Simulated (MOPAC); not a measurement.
**C2H6Na2 ((NaMe)2 ring) at PM7-HH (COSMO dmf)**

Aim: the vertical ionisation energy of C2H6Na2 ((NaMe)2 ring) at PM7-HH (COSMO dmf), from 2 runs. 

The results are computed with MOPAC 23.2.5.

5 further runs of the same task are left out: 3 that didn't finish, 2 set aside as unsound or not needed.

### 1 The system as given

The species is C2H6Na2 (10 atoms), meant as a singlet with charge 0. Geometry: a GFN2-xTB relaxation, a rough one for these elements and not checked as a minimum.

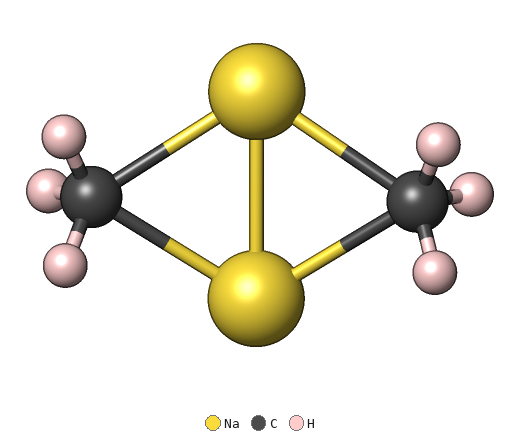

Viewed from a chosen angle; sodium yellow, carbon dark grey, hydrogen pink.

### 2 A single-point energy at PM7-HH (COSMO dmf)

File calc.mop:

```
pm7-hh singlet eps=37.2 1scf aux(precision=9) threads=1
C2H6Na2 charge 0

Na    -1.385570     0.356600    -0.081900
C     -0.121150     0.068380     2.188960
Na     1.417690     0.274930     0.065600
C      0.122380    -0.066090    -2.189170
H     -0.201850     0.958730     2.811890
H     -0.980200    -0.557940     2.451010
H      0.743600    -0.482660     2.573710
H      0.993530    -0.673440    -2.453090
H     -0.735510    -0.668730    -2.505570
H      0.147090     0.790220    -2.861440
```

Started as:

```
$ mopac calc.mop
```

calc.out:

```text
MOPAC v23.2.5
PM7-HH CALCULATION RESULTS
[...]
           Empirical Formula: C2 H6 Na2  =    10 atoms
      MOLECULAR POINT GROUP   :   C2v
[...]
     SCF FIELD WAS ACHIEVED
[...]
          FINAL HEAT OF FORMATION =         33.93202 KCAL/MOL =     141.97156 KJ/MOL
          VAN DER WAALS AREA      =        158.91 SQUARE ANGSTROMS
          DIELECTRIC ENERGY       =         -0.47544 EV
          COSMO AREA              =        158.91 SQUARE ANGSTROMS
          COSMO VOLUME            =        170.76 CUBIC ANGSTROMS
          IONIZATION POTENTIAL    =          8.651182 EV
          HOMO LUMO ENERGIES (EV) =         -8.651  2.786
          NO. OF FILLED LEVELS    =          8
          MOLECULAR WEIGHT        =         76.0489         POINT GROUP:  C2v
[...]
                             CARTESIAN COORDINATES
   1   Na       -1.385570000     0.356600000    -0.081900000
   2    C       -0.121150000     0.068380000     2.188960000
   3   Na        1.417690000     0.274930000     0.065600000
   4    C        0.122380000    -0.066090000    -2.189170000
   5    H       -0.201850000     0.958730000     2.811890000
   6    H       -0.980200000    -0.557940000     2.451010000
   7    H        0.743600000    -0.482660000     2.573710000
   8    H        0.993530000    -0.673440000    -2.453090000
   9    H       -0.735510000    -0.668730000    -2.505570000
  10    H        0.147090000     0.790220000    -2.861440000
           Empirical Formula: C2 H6 Na2  =    10 atoms
[...]
              NET ATOMIC CHARGES AND DIPOLE CONTRIBUTIONS
  ATOM NO.   TYPE          CHARGE      No. of ELECS.   s-Pop       p-Pop
    1         Na           0.780422        0.2196     0.00386     0.21572
    2          C          -1.088700        5.0887     1.13407     3.95463
    3         Na           0.781188        0.2188     0.00382     0.21499
    4          C          -1.088100        5.0881     1.13351     3.95459
    5          H           0.098732        0.9013     0.90127
    6          H           0.104372        0.8956     0.89563
    7          H           0.104700        0.8953     0.89530
    8          H           0.104677        0.8953     0.89532
    9          H           0.104219        0.8958     0.89578
   10          H           0.098490        0.9015     0.90151
 DIPOLE           X         Y         Z       TOTAL
 POINT-CHG.     0.107     1.989    -0.051     1.992
 HYBRID        -0.037    -0.600     0.016     0.601
 SUM            0.070     1.389    -0.035     1.391
[...]
 * JOB ENDED NORMALLY *
[...]
```

Run time: 0.04 s. Hardware: 1 thread of Arm Neoverse N1, shared host.

### 3 The doublet cation at the same level

Changes to calc.mop since step 2:

```diff
@@ -1,3 +1,3 @@
-pm7-hh singlet eps=37.2 1scf aux(precision=9) threads=1
-C2H6Na2 charge 0
+PM7-HH CHARGE=1 EPS=37.2 1SCF DOUBLET UHF THREADS=1 AUX(PRECISION=6)
+(NaMe)2 ring, PM7-HH
```

Started as:

```
$ mopac calc.mop
```

calc.out:

```text
MOPAC v23.2.5
PM7-HH CALCULATION RESULTS
[...]
           Empirical Formula: C2 H6 Na2  =    10 atoms
      MOLECULAR POINT GROUP   :   C2v
[...]
     SCF FIELD WAS ACHIEVED
[...]
          FINAL HEAT OF FORMATION =        164.35355 KCAL/MOL =     687.65526 KJ/MOL
          VAN DER WAALS AREA      =        158.91 SQUARE ANGSTROMS
          DIELECTRIC ENERGY       =         -2.53347 EV
          COSMO AREA              =        158.91 SQUARE ANGSTROMS
          COSMO VOLUME            =        170.76 CUBIC ANGSTROMS
          IONIZATION POTENTIAL    =          9.365073 EV
          ALPHA SOMO LUMO (EV)    =         -9.369  0.936
          BETA  SOMO LUMO (EV)    =         -9.365 -2.696
          NO. OF ALPHA ELECTRONS  =          8
          NO. OF BETA  ELECTRONS  =          7
          MOLECULAR WEIGHT        =         76.0489         POINT GROUP:  C2v
[...]
                             CARTESIAN COORDINATES
   1   Na       -1.385570000     0.356600000    -0.081900000
   2    C       -0.121150000     0.068380000     2.188960000
   3   Na        1.417690000     0.274930000     0.065600000
   4    C        0.122380000    -0.066090000    -2.189170000
   5    H       -0.201850000     0.958730000     2.811890000
   6    H       -0.980200000    -0.557940000     2.451010000
   7    H        0.743600000    -0.482660000     2.573710000
   8    H        0.993530000    -0.673440000    -2.453090000
   9    H       -0.735510000    -0.668730000    -2.505570000
  10    H        0.147090000     0.790220000    -2.861440000
           Empirical Formula: C2 H6 Na2  =    10 atoms
[...]
              NET ATOMIC CHARGES AND DIPOLE CONTRIBUTIONS
  ATOM NO.   TYPE          CHARGE      No. of ELECS.   s-Pop       p-Pop
    1         Na           0.799983        0.2000     0.00429     0.19573
    2          C          -1.062286        5.0623     1.12658     3.93571
    3         Na           0.802964        0.1970     0.00425     0.19279
    4          C          -0.487994        4.4880     1.17250     3.31550
    5          H           0.122664        0.8773     0.87734
    6          H           0.124506        0.8755     0.87549
    7          H           0.124922        0.8751     0.87508
    8          H           0.191524        0.8085     0.80848
    9          H           0.191341        0.8087     0.80866
   10          H           0.192378        0.8076     0.80762
 DIPOLE           X         Y         Z       TOTAL
 POINT-CHG.     0.545     0.796    -8.613     8.667
 HYBRID        -0.046    -0.331     0.685     0.762
 SUM            0.499     0.465    -7.928     7.957
[...]
                    (S**2)  =    0.751850
[...]
 * JOB ENDED NORMALLY *
[...]
```

Run time: 0.04 s. Hardware: 1 thread of Arm Neoverse N1, shared host.

### 4 What came out

Level: PM7-HH (COSMO dmf).

| quantity | value |
| --- | --- |
| singlet C2H6Na2: dipole moment | 1.39 D |
| singlet C2H6Na2: HOMO energy | -8.65 eV |
| singlet C2H6Na2: LUMO energy | 2.79 eV |
| singlet C2H6Na2: HOMO–LUMO gap | 11.44 eV |
| singlet C2H6Na2: heat of formation | 33.9 kcal/mol |
| doublet cation: HOMO energy (over α and β) | -9.37 eV |
| doublet cation: LUMO energy (over α and β) | -2.70 eV |
| doublet cation: heat of formation | 164.4 kcal/mol |
| doublet cation: ⟨S²⟩ | 0.752 |
| vertical ionisation energy (to the doublet cation) | 5.656 eV |

In words: The vertical ionisation energy comes to 5.66 eV (130 kcal/mol). The continuum is in equilibrium with both charges, so this lies below a true vertical value in solution, where the slow polarisation stays frozen.
